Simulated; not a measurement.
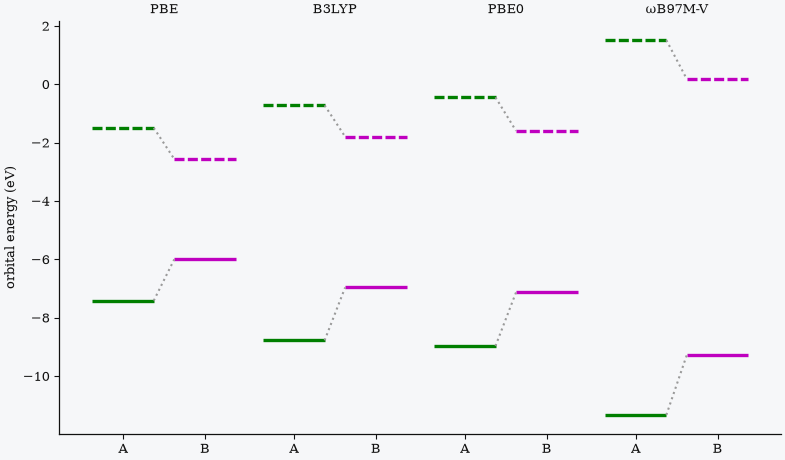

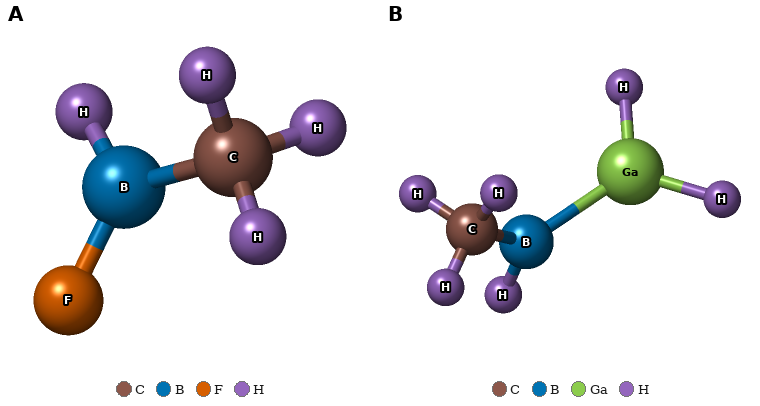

One change: A, CH₄BF (SMILES CBF), becomes B, CH₆BGa (SMILES C[BH][GaH2]). F on B is replaced by GaH₂. HOMO (solid) and LUMO (dashed) computed in def2-TZVPP at PBE0-D4/def2-TZVP geometries, both minima by their frequencies, gas phase. Empty levels above zero depend strongly on the basis.

Question: What does the change do to HOMO and LUMO?

Answer: PBE: the HOMO rises by 1.41 eV, the LUMO falls by 1.07 eV, and the separation goes from 5.92 to 3.44 eV. B3LYP: the HOMO rises by 1.81 eV, the LUMO falls by 1.08 eV, and the separation goes from 8.06 to 5.17 eV. PBE0: the HOMO rises by 1.83 eV, the LUMO falls by 1.15 eV, and the separation goes from 8.52 to 5.54 eV. ωB97M-V: the HOMO rises by 2.06 eV, the LUMO falls by 1.34 eV, and the separation goes from 12.84 to 9.44 eV.

Question: Do the functionals agree on the effect?

Answer: They agree on the direction for both levels; the HOMO shift lies between 1.41 and 2.06 eV and the LUMO shift between −1.34 and −1.07 eV, while the separations themselves differ by up to 6.9 eV between functionals.
